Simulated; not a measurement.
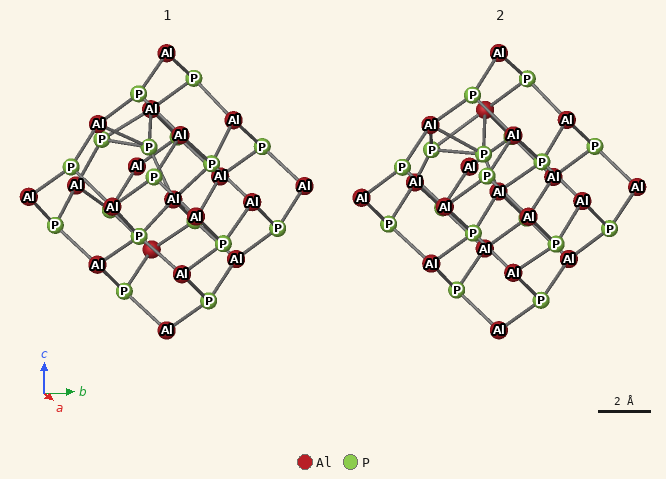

Two geometries of a defect cell of composition Al32P33 (cell charge −2), drawn at one scale. One is the start of a relaxation, the other its converged end. Style: ball-and-stick. Shown: the atoms within 5.8 Å of the atom that moves most (axes of the cell of the calculation (origin shifted)), slightly off an axis.

Level of theory: DFT, PBEsol, PAW, plane waves. (plane-wave cutoff 420 eV; k-point mesh 1 × 1 × 1; mesh shifted by (0.25, 0.25, 0.25); collinear spin; atoms relaxed in a fixed cell; force threshold 0.03 eV/Å; at most 80 steps)

Q: Which of the two is the end point?

A: Structure 1 is the relaxed one. The largest moves, 0.45 Å, are those of Al and P atoms. Largest moves by element: Al 0.45 Å, P 0.45 Å. The cell doesn't change. Among the contacts that change: Al–P 1.565 → 2.276 Å, Al–P 1.566 → 2.248 Å, Al–P 2.675 → 2.389 Å, P–P 2.413 → 2.185 Å. Bond angles that change, for instance: Al–P–Al 112.3° → 99.2°, Al–P–Al 92.7° → 105.2°, Al–P–Al 111.2° → 99.3°. After 6 geometry steps the energy has fallen by 16.208 eV per cell of the calculation. Largest force component: 31 eV/Å at the start, 0.012 eV/Å at the end.

Limits of the set-up: the cell is charged, on a uniform background, and energies carry no finite-size correction.

The PBEsol relaxation behind this (65 atoms in its input) took 6.6 s on one NVIDIA GB200 GPU, with 8 threads of Arm Neoverse V2. Launch command: `dft run in.yaml --threads 8 --pin off --max-ram 118750MiB --runs-dir r --events-out ev --progress --plain --backend cuda --devices 0, --max-vram 170GiB`. The host was shared, and the program was a development build.
